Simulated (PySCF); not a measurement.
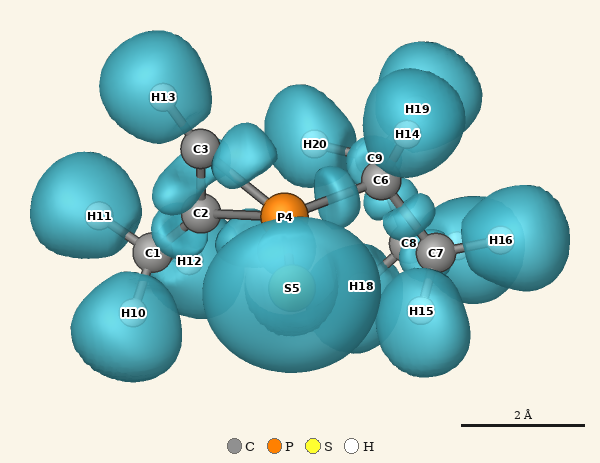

C$_{7}$H$_{11}$PS. Isosurface of the ELF at 0.8 (cyan), seen from one side. Only the valence region is drawn (cores and ρ < 0.01 e/Å³ removed).

Geometry: GFN2-xTB.

The calculation used PBE0/pcSseg-1, SCF density, gas phase, non-relativistic (PySCF).

```
atom    x (Å)    y (Å)    z (Å)
   C   2.4852   0.5457  -1.1601
   C   1.7656  -0.3363  -0.2286
   C   1.7132  -1.6098   0.1841
   P   0.6371  -0.5538   1.1784
   S   0.9706  -0.0042   3.0098
   C  -1.1284  -0.6667   0.6328
   C  -1.8393   0.6725   0.8815
   C  -1.6692   0.9963  -0.6085
   C  -1.3302  -0.4766  -0.8726
   H   3.0261   1.3073  -0.5981
   H   3.1922  -0.0293  -1.7571
   H   1.7865   1.0578  -1.8221
   H   2.1947  -2.5496   0.0025
   H  -1.5642  -1.5540   1.1004
   H  -1.3525   1.3449   1.5879
   H  -2.8796   0.5436   1.1738
   H  -2.5448   1.3891  -1.1197
   H  -0.8223   1.6564  -0.7908
   H  -2.1802  -1.0455  -1.2451
   H  -0.4655  -0.6770  -1.5042
```

What do the ELF domains correspond to?

Answer. The surface consists of six regions between bonded C–C atoms (shared pairs), three regions between bonded C–P atoms (shared pairs), one region between bonded P–S atoms (shared pairs), eleven regions around hydrogen nuclei and one ring or bowl of non-bonding electrons around S.

Values along some short contacts:
C–C (1.34 Å): the ELF peaks at about 0.90 between the atoms; a short, multiple covalent bond. C–P (1.81 Å): the ELF peaks at about 0.80 between the atoms; localised, covalent bonding.

Timing: the PBE0/pcSseg-1 NMR shielding run behind this (20 atoms in its input) took 54 s of wall time on one thread of Intel Xeon Platinum 8488C, with a peak memory of 1 GiB. The host was shared with other jobs, which can slow a run.
